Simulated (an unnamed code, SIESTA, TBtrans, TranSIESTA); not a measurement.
# Green-function transport: Re chain with one bond drawn out by 2.0 Å, part 2 of 4

A study of how the conductance of Re chain with one bond drawn out by 2.0 Å changes with the level of theory. The current runs along the third cell vector; the first and last atoms are layers of the leads.

SIESTA 5.4.2, TranSIESTA 5.4.2, TBtrans 5.4.2 and the unnamed code; PBE, numerical atomic orbitals (DZP), PseudoDojo norm-conserving files converted to PSML; other levels are named step by step (the session's first sound run).

So far. Step 2 (One principal layer of the lead): SIESTA lists orbital radii in bohr. The longest on the lead's atoms, 6.39 bohr, is 3.38 Å, so two such orbitals overlap up to 6.77 Å; the nearest atoms of layers two apart are 11.25 Å apart. The projectors of the pseudopotentials let the Hamiltonian reach a little farther than the overlap. Step 3 (The junction at zero bias, case PBE, DZP): The open region is not held to a fixed charge; it ends 0.0093 electron under neutrality, which is small.

## Step 4: T(E) at 0 V, case PBE, DZP

This step: PBE, numerical atomic orbitals (DZP), PseudoDojo norm-conserving files converted to PSML; open system by non-equilibrium Green functions (TBtrans 5.4.2).

With the Hamiltonian fixed, the transmission follows on an energy grid along the real axis; no further self-consistency is needed.

The input, TBT.fdf:

```
TS.Voltage 0 eV
%block TBT.k
  1 0 0 0.0
  0 1 0 0.0
  0 0 1 0.0
%endblock TBT.k
%block TBT.Contour.line
  from -2.0125 eV to 2.0125 eV
  delta 0.025 eV
  method mid-rule
%endblock TBT.Contour.line
TBT.T.Bulk true
TBT.DOS.Gf true
TBT.T.Eig 3
TBT.Elecs.Eta 0.0001 eV
TBT.DOS.A true
TBT.Current.Orb true
%include DEV.fdf
```

The run is started by

```sh
> OMP_NUM_THREADS=1 mpirun -n 2 tbtrans TBT.fdf > dzp.tbt0.out
```

Numbers of over 12 decimals in the logs are rounded to 6 here.

Log:

```text
[set-up: chosen lines alone; mixer, timer, moment and ruler lines and repeats of a warning are left out throughout]
                           *  WELCOME TO TBtrans  *
reinit: Reading from file TBT.fdf
reinit: System Label: DEV
tbt: Number of transport k-points = 1
tbt: Electronic temperature (reference)             =  300.0000 K
tbt: No applied bias
tbt:           >> Electrodes <<
tbt: >> Left
tbt:   Chemical shift                               =    0.000000 eV
tbt:   Electronic temperature                       =  300.000000 K
tbt:   Electrode self-energy imaginary Eta          =  0.1000E-03 eV
tbt: >> Right
tbt:   Chemical shift                               =    0.000000 eV
tbt:   Electronic temperature                       =  300.000000 K
tbt:   Electrode self-energy imaginary Eta          =  0.1000E-03 eV
ts:              >> TBtrans contour <<
 Left principal cell is perfect!
 Right principal cell is perfect!
Region (4): [A]-device
  [ 5 -- 8 ]
  [ 1 -- 4 ]
  [ 5 -- 6 ]
  [ 9 -- 12 ]
  [ 7 -- 8 ]
Region (3): [TRI] device region
tbt: Estimated file size of DEV.TBT.nc: 2.491 MB
[...]
Currents (ensure entire Fermi function window):
Left -> Right, V [V] / I [A]:  0.00000     V /  0.00000     A
Left -> Right, V [V] / P [W]:  0.00000     V /  0.00000     W
```

Numbers from this step:

| Property | Result |
| --- | --- |
| transmission at the Fermi level | 0.4824 |
| open channels of the lead | 5.998 |
| conductance | 0.4824 G₀ |
| thermopower | -1.500 μV/K |

One spin. The transmission by energy, zero at the Fermi level:

```
energy (eV)  transmission
     -2.000         0.184
     -1.500         0.276
     -1.000         0.365
     -0.500         0.431
      0.000         0.482
      0.500         0.534
      1.000         0.594
      1.500         0.650
      2.000         0.682
```

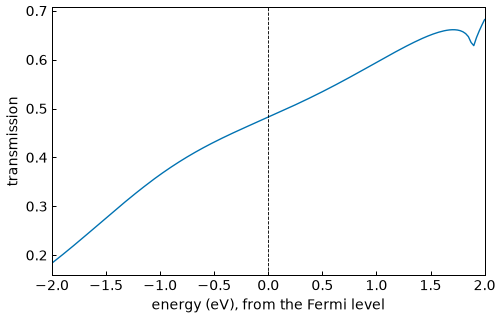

Transmission, plotted against energy.

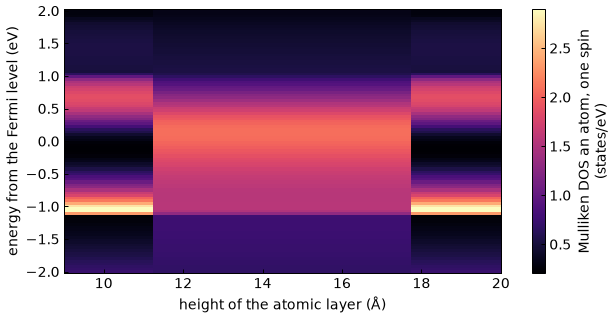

Mulliken DOS an atom, one spin over height of the atomic layer and energy from the Fermi level.

One spin. Table of open channels of the lead by energy, zero at the Fermi level:

| energy (eV) | open channels of the lead |
| --- | --- |
| -2.0000 | 4.00 |
| -1.7500 | 4.00 |
| -1.5000 | 4.00 |
| -1.2500 | 4.00 |
| -1.0000 | 6.00 |
| -0.7500 | 6.00 |
| -0.5000 | 6.00 |
| -0.2500 | 6.00 |
| 0.0000 | 6.00 |
| 0.2500 | 6.00 |
| 0.5000 | 6.00 |
| 0.7500 | 6.00 |
| 1.0000 | 5.99 |
| 1.2500 | 4.00 |
| 1.5000 | 4.00 |
| 1.7500 | 4.00 |
| 2.0000 | 3.00 |

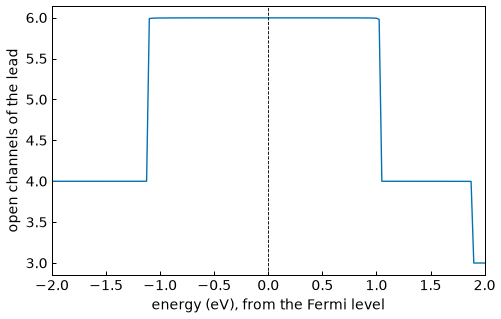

Open channels of the lead, plotted against energy.

One spin; device region. Density of states, device against energy, zero at the Fermi level; read off at these points:

```
energy (eV)  density of states, device (states/eV)
     -2.000                                   2.80
     -1.750                                   2.52
     -1.500                                   2.26
     -1.250                                   2.05
     -1.050                                   9.15
     -1.000                                   8.62
     -0.750                                   6.07
     -0.500                                   4.77
     -0.250                                   4.25
      0.000                                   4.63
      0.250                                   5.84
      0.500                                   6.66
      0.750                                   5.91
      1.000                                   3.28
      1.250                                   2.07
      1.500                                   1.97
      1.750                                   1.73
      2.000                                   1.17
```

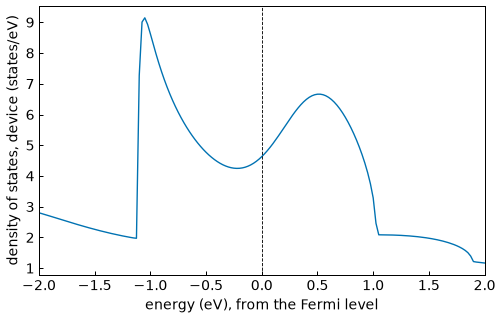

Density of states, device, plotted against energy.

Eigenchannel transmission against energy, zero at the Fermi level:

```
energy (eV)  channel 1  channel 2 = channel 3
     -2.000      0.183                 4.5e-4
     -1.800      0.218                 6.0e-4
     -1.600      0.255                 7.9e-4
     -1.400      0.293                0.00103
     -1.200      0.329                0.00132
     -1.000      0.361                0.00166
     -0.800      0.390                0.00206
     -0.600      0.415                0.00251
     -0.400      0.436                0.00302
     -0.200      0.455                0.00356
      0.000      0.474                0.00415
      0.200      0.492                0.00477
      0.400      0.512                0.00542
      0.600      0.533                0.00611
      0.800      0.556                0.00683
      1.000      0.579                0.00762
      1.200      0.601                0.00850
      1.400      0.622                0.00948
      1.600      0.636                 0.0106
      1.800      0.633                 0.0119
      2.000      0.655                 0.0133
```

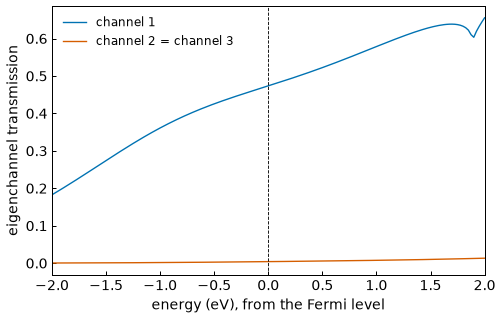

Eigenchannel transmission, plotted against energy.

The conductance is 0.482 G0. At the Fermi level one eigenchannel carries it, with T = 0.47. By hand: With G0 = 2e²/h = 77.48 µS, G = 0.482 × 77.48 µS = 37.4 µS, a resistance of 26.8 kΩ. Mott's formula S = −(π²k²T/3e) d ln T/dE has the factor 7.33 µV/K × eV at 300 K; T(−0.05 eV) = 0.4775 and T(+0.05 eV) = 0.4874 give a slope of 0.204 per eV and S ≈ -1.50 µV/K, against -1.50 from the full integral. The shot noise follows from the channels: F = ΣT(1 − T)/ΣT = 0.258 / 0.482 = 0.53.

## Step 5: The same cell by plane waves

This step: PBE, plane waves with PAW; transmission by layers (unnamed code).

Plane waves have no basis tied to the atoms, so this run checks the orbital bases from outside. It uses PAW potentials and a periodic cell whose end atoms stand for the leads. Level: PBE, plane waves with PAW; transmission by layers.

The input, input.yaml:

```yaml
crystal:
  lattice:
    - [9.0, 0.0, 0.0]
    - [0.0, 9.0, 0.0]
    - [0.0, 0.0, 29.0]
  atoms:
    - { symbol: Re, position: [0.5, 0.5, 0.0387931034] }
    - { symbol: Re, position: [0.5, 0.5, 0.1163793103] }
    - { symbol: Re, position: [0.5, 0.5, 0.1939655172] }
    - { symbol: Re, position: [0.5, 0.5, 0.2715517241] }
    - { symbol: Re, position: [0.5, 0.5, 0.349137931] }
    - { symbol: Re, position: [0.5, 0.5, 0.4267241379] }
    - { symbol: Re, position: [0.5, 0.5, 0.5732758621] }
    - { symbol: Re, position: [0.5, 0.5, 0.650862069] }
    - { symbol: Re, position: [0.5, 0.5, 0.7284482759] }
    - { symbol: Re, position: [0.5, 0.5, 0.8060344828] }
    - { symbol: Re, position: [0.5, 0.5, 0.8836206897] }
    - { symbol: Re, position: [0.5, 0.5, 0.9612068966] }
kpoints:
  mp_grid: { grid: [1, 1, 3] }
hamiltonian:
  xc: pbe
scf:
  occupations: { method: fermi_dirac, width: 0.05 }
output:
  transmission:
    leads: [[0, 1]]
    e_range: [-2.0, 2.0]
    de: 0.05
    kmesh: [1, 1]
    reduced_basis: true
  write_potential: true
  write_density: true
  volumetric_format: npy
```

The run is started by

```sh
> dft run input.yaml --threads 2 --pin off --max-ram 4096MiB --backend cpu --events-out ev --progress --plain --runs-dir out
```

Log:

```text
Engine: dft, aarch64-unknown-linux-gnu
Pseudopotentials: kind: paw
Pseudopotential: Re, paw, valence charge 15, recommended cutoff 420 eV (normal), Re.paw
Functional definition: PBE
  parameter kappa = 0.804
  parameter beta = 0.066725
  exchange = pbe_x(kappa = kappa, mu = beta*pi^2/3)
  correlation = pbe_c(beta = beta)
Crystal: 12 atoms, lattice volume = 2349.000 Å³
Basis set: ecut = 420 eV, 45837 PW (Γ)
Bands: 108, of which v1, the nominal top of the filled ones, is band 90 counted from 1 (89 counted from 0)
Symmetry: 16 space group operations
Space group: P4/mmm (ITA 123), of the structure as read, at distance tolerance 1.3e-4 Å
k-points: 2 of 3
Non-local potential: Re, projectors of the file, l = 0: 3, l = 1: 2, l = 2: 2, l = 3: 1
PAW form: soft (Blöchl's): semilocal exchange-correlation on the pseudo side does not see the compensation charge
PAW one-centre angular grid: Re, 590 points (default); XC on 64 Gauss nodes
Initial density: superposition of atomic densities (neutral atoms: chi_scale 0, normalization atom), corrected by the library's trained network
Initial wavefunctions: pseudopotential atomic-orbital guess
Functional: x = pbe(κ = 0.804, μ = 0.219515), c = pbe(β = 0.066725)
SCF iter   1: F=—  HF=-130350.494672 eV  |F-HF|=—  |Δ(HF+E_count)|=         —  Δρ=8.48e-3  dr2=4.65e0  ethr=1.77e-3  ⟨swp⟩=7.0  Hψ=880  notcnv=0
preconditioner: auto → LDOS  [metal: Δε(μ)=0.015 eV  Ē_g=2.591 eV  σ=0.050 eV  W_gap=0.08  n_scr=228 (ndim 8)  ℏωp=7.0 eV  f_vac=0.727  D(μ)=48.31/eV (n_scr^D=284)  β→1.0]
SCF iter   2: F=—  HF=-130351.288742 eV  |F-HF|=—  |Δ(HF+E_count)|=   7.94e-1  Δρ=1.59e-2  dr2=1.44e1  ethr=1.77e-3  ⟨swp⟩=3.0  Hψ=378  notcnv=0  recentre
SCF iter   3: F=—  HF=-130350.512780 eV  |F-HF|=—  |Δ(HF+E_count)|=   7.76e-1  Δρ=4.95e-3  dr2=1.92e0  ethr=1.77e-3  ⟨swp⟩=2.5  Hψ=335  notcnv=0
SCF iter   4: F=—  HF=-130350.601691 eV  |F-HF|=—  |Δ(HF+E_count)|=   8.89e-2  Δρ=8.82e-4  dr2=5.98e-2  ethr=1.07e-3  ⟨swp⟩=2.0  Hψ=254  notcnv=0
SCF iter   5: F=—  HF=-130350.603631 eV  |F-HF|=—  |Δ(HF+E_count)|=   1.94e-3  Δρ=4.57e-4  dr2=2.39e-2  ethr=3.32e-5  ⟨swp⟩=2.0  Hψ=227  notcnv=0
SCF iter   6: F=—  HF=-130350.604085 eV  |F-HF|=—  |Δ(HF+E_count)|=   4.55e-4  Δρ=1.89e-4  dr2=5.80e-3  ethr=1.33e-5  ⟨swp⟩=1.0  Hψ=216  notcnv=0
SCF iter   7: F=—  HF=-130350.604516 eV  |F-HF|=—  |Δ(HF+E_count)|=   4.31e-4  Δρ=1.37e-4  dr2=1.98e-3  ethr=3.22e-6  ⟨swp⟩=1.0  Hψ=216  notcnv=0
SCF iter   8: F=—  HF=-130350.604463 eV  |F-HF|=—  |Δ(HF+E_count)|=   5.28e-5  Δρ=6.18e-5  dr2=5.49e-4  ethr=1.10e-6  ⟨swp⟩=1.0  Hψ=216  notcnv=0
SCF iter   9: F=—  HF=-130350.604469 eV  |F-HF|=—  |Δ(HF+E_count)|=   5.41e-6  Δρ=2.26e-5  dr2=6.01e-5  ethr=3.05e-7  ⟨swp⟩=1.0  Hψ=216  notcnv=0
SCF iter  10: F=—  HF=-130350.604560 eV  |F-HF|=—  |Δ(HF+E_count)|=   9.15e-5  Δρ=8.67e-6  dr2=7.56e-6  ethr=3.34e-8  ⟨swp⟩=2.0  Hψ=218  notcnv=0
SCF iter  11: F=—  HF=-130350.604560 eV  |F-HF|=—  |Δ(HF+E_count)|=   9.79e-8  Δρ=1.77e-6  dr2=1.42e-7  ethr=4.20e-9  ⟨swp⟩=2.0  Hψ=251  notcnv=0
SCF iter  12: F=—  HF=-130350.604560 eV  |F-HF|=—  |Δ(HF+E_count)|=   4.07e-8  Δρ=1.91e-6  dr2=3.26e-7  ethr=5.56e-11  ⟨swp⟩=4.5  Hψ=527  notcnv=0
SCF iter  13: F=-130350.604560 eV  HF=-130350.604560 eV  |F-HF|=5.30e-8  |Δ(HF+E_count)|=   2.43e-9  Δρ=1.09e-6  dr2=6.79e-8  ethr=5.56e-11  ⟨swp⟩=1.0  Hψ=529  notcnv=0
SCF 1 converged in 13 iterations: F = -130350.604560 eV  dr2 = 6.79e-8
  greatest PAW one-centre occupation: 1.000 electrons in one spin orbital (limit 2), on the Re atom at site 9 (counted from 0), in its partial waves of l = 0
transmission: 36 of 216 steps passed
transmission: 72 of 216 steps passed
[...]
transmission: 216 of 216 steps passed
WARN: The output density's exchange-correlation potential varies sharply where the density is thin. Do not read a vacuum level from v_tot or v_xc, or from such a field of the output density. On a cell that repeats whose density bears no net charge and no dipole along the vacuum's axis use v_es (v_loc + v_h of the components); under efield.dipole_correction with no amplitude use v_es + v_field, which holds any externa [...]
SCF converged after 13 iterations
Free energy (F): -130350.604560 eV
Harris-Foulkes:  -130350.604560 eV  (|F-HF|=5.30e-8)
Internal energy: -130350.270447 eV  (E = F + TS)
E sigma→0 (E₀):  -130350.437504 eV
Entropy (-TS):   -0.334113 eV (-27.843 meV/atom)
Fermi energy:    -2.750650 eV
--- Per-component energies (eV) ---
  E_band       = -5566.932516
  E_kinetic    = 6416.427664
  E_local      = -48488.076255  (includes V_loc(G=0)·N_el)
  E_nonlocal   = 669.701619
  E_hartree    = 20563.916854
  E_xc         = -4770.236322
  E_vxc        = -3546.083623  (∫ρ·V_xc dr)
  E_paw        = -103930.238307  (= ΣΔE_a)
  E_vpaw       = -1746.735385  (= ΣTr[D̂ρ^β])
  E_aug_tail   = -0.000918  (compensation charges beyond the density's cutoff)
  E_ewald      = -811.764782
  E_smearing   = -0.334113  (= −TS)
  E_closure    = 0.000000  (closes the sum)
  Σ components = -130350.604560   (vs F -130350.604560, Δ=0.00e0)
--- Band table (eV) ---
  k-point 0: bands = [... 86 lower, -3.0353, -2.7905, -2.7844, -2.7832, -2.6951, -2.6951, -2.6883, -2.5391, ... 14 higher]
  k-point 1: bands = [... 86 lower, -3.0411, -2.8929, -2.7758, -2.7748, -2.7416, -2.7416, -2.5482, -2.5473, ... 14 higher]
--- Transmission ---
  basis      : 717 plane waves across, 36 finite elements along
  points     : 1, standing for a mesh of 1 x 1
  energies   : 81 from -2.000000 to 2.000000 eV about the Fermi level, 0.050000 eV apart; the leads are filled to 0.000000 eV, and channels, transmission and decay are at 0.000000 eV
  crystal 0  : Re1, at the sites [0, 1], period 2.2500 Å, over 27.00 Å; its Hamiltonian steps by up to 7.4 meV
    offset         : up to 0.0000 Å between an atom of the period and one for which it stands
    channels       : 6.000000e0 a spin
    conductance    : none, the energies end too early or step too widely for 300 K: set another output.transmission.e_range or a lower de, or, where they end at an eighth of basis.ecutwfc, a higher one
  junction   : crystal 0 to crystal 0, 0.70 to 27.45 Å
    transmission   : 5.398023e-1 a spin
    error estimate : 5.160329e-5 a spin from the reduction of the transverse basis, at the most 1.038453e-4 at 1.900000 eV
    conductance    : none, the energies end too early or step too widely for 300 K: set another output.transmission.e_range or a lower de, or, where they end at an eighth of basis.ecutwfc, a higher one
```

The job ended after 2.1 min (2 threads; peak memory 2.6 GiB).

The column dr2 measures how far the density is from self-consistency, as an energy; F and HF (Harris–Foulkes) agree once it is small.

This step gave:

```yaml
free_energy: -130350.6046 eV
transmission_at_the_fermi_level: 0.5398
```

One spin. Table of transmission by energy, zero at the Fermi level:

| energy (eV) | transmission |
| --- | --- |
| -2.0000 | 0.167 |
| -1.7500 | 0.232 |
| -1.5000 | 0.295 |
| -1.2500 | 0.358 |
| -1.0000 | 0.421 |
| -0.7500 | 0.473 |
| -0.5000 | 0.503 |
| -0.2500 | 0.521 |
| 0.0000 | 0.540 |
| 0.2500 | 0.558 |
| 0.5000 | 0.582 |
| 0.7500 | 0.619 |
| 1.0000 | 0.658 |
| 1.2500 | 0.692 |
| 1.5000 | 0.717 |
| 1.7000 | 0.727 |
| 1.7500 | 0.726 |
| 2.0000 | 0.738 |

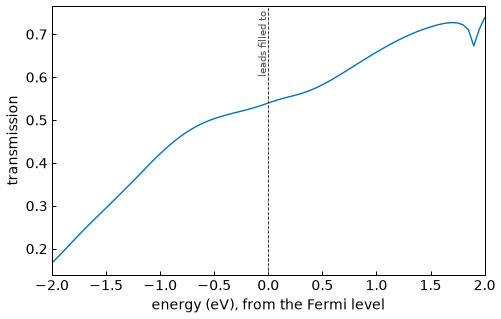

Transmission against energy.

One spin. Open channels of the lead against energy, zero at the Fermi level:

```
energy (eV)  open channels of the lead
    -2.0000                          4
    -1.7500                          4
    -1.5000                          4
    -1.2500                          4
    -1.0000                          6
    -0.7500                          6
    -0.5000                          6
    -0.2500                          6
     0.0000                          6
     0.2500                          6
     0.5000                          6
     0.7500                          6
     1.0000                          6
     1.2500                          4
     1.5000                          4
     1.7500                          4
     2.0000                          3
```

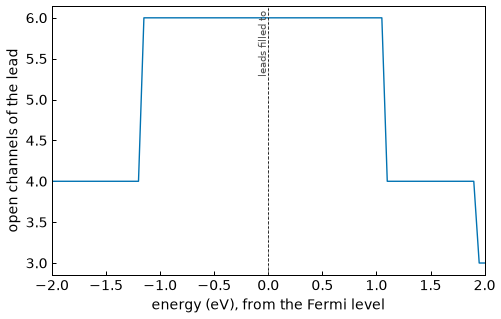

Open channels of the lead, plotted against energy.

The transmission at the Fermi level is 0.540.

At the Fermi level the transmission is 0.540.

## Step 6: The junction at zero bias, case basis TZP, energy shift 0.002 Ry

This step: PBE, numerical atomic orbitals (TZP), PseudoDojo norm-conserving files converted to PSML; open system by non-equilibrium Green functions (TranSIESTA 5.4.2).

Changed here: basis TZP, energy shift 0.002 Ry. A smaller basis is cheaper as a rule and a larger one more complete; the conductance shows what that is worth. The electrode was run again at this level first.

The input, DEV.fdf:

```
SystemLabel DEV
NumberOfAtoms 12
NumberOfSpecies 1
%block ChemicalSpeciesLabel
  1 75 Re
%endblock ChemicalSpeciesLabel
LatticeConstant 1.0 Ang
%block LatticeVectors
  9.000000 0.000000 0.000000
  0.000000 9.000000 0.000000
  0.000000 0.000000 29.000000
%endblock LatticeVectors
AtomicCoordinatesFormat Ang
%block AtomicCoordinatesAndAtomicSpecies
  4.500000 4.500000 1.125000 1
  4.500000 4.500000 3.375000 1
  4.500000 4.500000 5.625000 1
  4.500000 4.500000 7.875000 1
  4.500000 4.500000 10.125000 1
  4.500000 4.500000 12.375000 1
  4.500000 4.500000 16.625000 1
  4.500000 4.500000 18.875000 1
  4.500000 4.500000 21.125000 1
  4.500000 4.500000 23.375000 1
  4.500000 4.500000 25.625000 1
  4.500000 4.500000 27.875000 1
%endblock AtomicCoordinatesAndAtomicSpecies
XC.Functional GGA
XC.Authors PBE
PAO.BasisSize TZP
PAO.EnergyShift 0.002 Ry
PAO.SplitNorm 0.15
Mesh.Cutoff 300 Ry
ElectronicTemperature 300 K
Spin non-polarized
MaxSCFIterations 200
SCF.MustConverge true
SCF.DM.Tolerance 0.002
SCF.H.Tolerance 0.03 eV
TS.SCF.DM.Tolerance 0.0001
TS.SCF.H.Tolerance 2.205e-04 Ry
SCF.Mixer.Method Pulay
SCF.Mixer.Weight 0.1
SCF.Mixer.History 10
WriteMullikenPop 1
%block kgrid.MonkhorstPack
  1 0 0 0.0
  0 1 0 0.0
  0 0 6 0.0
%endblock kgrid.MonkhorstPack
%block TS.Elecs
  Left
  Right
%endblock TS.Elecs
%block TS.Elec.Left
  HS ELEC.TSHS
  DM-init bulk
  chemical-potential Left
  semi-inf-direction -A3
  electrode-position 1
  bulk true
  Eta 0.0001 eV
  Out-of-core true
  tbt.Out-of-core false
%endblock TS.Elec.Left
%block TS.Elec.Right
  HS ELEC.TSHS
  DM-init bulk
  chemical-potential Right
  semi-inf-direction +A3
  electrode-position end -1
  bulk true
  Eta 0.0001 eV
  Out-of-core true
  tbt.Out-of-core false
%endblock TS.Elec.Right
%block TS.ChemPots
  Left
  Right
%endblock TS.ChemPots
%block TS.ChemPot.Left
  mu V/2
  contour.eq
    begin
      C-Left
      T-Left
    end
%endblock TS.ChemPot.Left
%block TS.Contour.C-Left
  part circle
  from -110.0 eV + V/2 to -10 kT + V/2
  points 40
  method g-legendre
%endblock TS.Contour.C-Left
%block TS.Contour.T-Left
  part tail
  from prev to inf
  points 10
  method g-fermi
%endblock TS.Contour.T-Left
%block TS.ChemPot.Right
  mu -V/2
  contour.eq
    begin
      C-Right
      T-Right
    end
%endblock TS.ChemPot.Right
%block TS.Contour.C-Right
  part circle
  from -110.0 eV - V/2 to -10 kT - V/2
  points 40
  method g-legendre
%endblock TS.Contour.C-Right
%block TS.Contour.T-Right
  part tail
  from prev to inf
  points 10
  method g-fermi
%endblock TS.Contour.T-Right
TS.Elecs.Neglect.Principal true
TS.Contours.Eq.Pole 2.5 eV
%block TS.Contours.nEq
  neq
%endblock TS.Contours.nEq
%block TS.Contour.nEq.neq
  part line
  from -|V|/2 - 5 kT to |V|/2 + 5 kT
  delta 0.02 eV
  method mid-rule
%endblock TS.Contour.nEq.neq
SaveElectrostaticPotential true
DM.UseSaveDM true
SolutionMethod transiesta
TS.Voltage 0 eV
TS.SCF.dQ.Converge false
TS.Contours.nEq.Eta 0.005 eV
```

The run is started by

```sh
> OMP_NUM_THREADS=1 mpirun -n 2 siesta DEV.fdf > long.scf0.out
```

Log:

```text
[...]
initatomlists: Number of atoms, orbitals, and projectors:     12   300   384
siesta: k-grid: Number of k-points = 4
ts: Voltage                                         =    0.0000 Volts
Attempting to read DM, EDM from TSDE file... Failed...
Attempting to read DM from file... Failed...
InitMesh: MESH = 96 x 96 x 320 = 2949120
[...]
iscf     Eharris(eV)        E_KS(eV)     FreeEng(eV)     dDmax    Ef(eV) dHmax(eV)
[...]
ts-scf:   12   -34306.968583   -34306.948057   -34306.948057  0.001183 -4.825952  0.027838
[...]
ts-q:    58.732    58.618     1.324    58.618     1.324 -0.186E-02
ts-scf:   15   -34306.889711   -34306.890112   -34306.890112  0.000052 -4.825952  0.001763
[...]
SCF Convergence by DM+H criterion
max |DM_out - DM_in|         :     0.0000524051
max |H_out - H_in|      (eV) :     0.0017626467
     Q(TS) - Q(dev)          :    -0.0018613401
SCF cycle converged after 15 iterations
Total charge                  [Q]  :    179.99814
Excess charge                [dQ]  : -1.86134E-03
siesta:         Total =  -28269.213563
siesta:         Fermi =      -4.825952
dhscf: Vacuum level (max, mean) =    0.011185   -0.073752 eV
Job completed
```

The open region is not held to a fixed charge; it ends 0.0019 electron under neutrality, which is small. The largest force on an atom between the electrode layers and over 3 Å from them is 3.1 eV/Å, so this geometry lies far from its minimum at this level.

(Continued in part 3 of 4.)

[Logs are printed without paths, hosts, clocks, repeated set-up lines and the standing remarks that a program may print on its own settings, such as how far it seeks lower states.]

[Hosts, paths, dates, database ids (printed as entryN), source tags and the programs' standing remarks are cut or masked in the printed files.]

[The hand estimate by Mott's formula is printed only where it lies within 25 % of the full integral.]
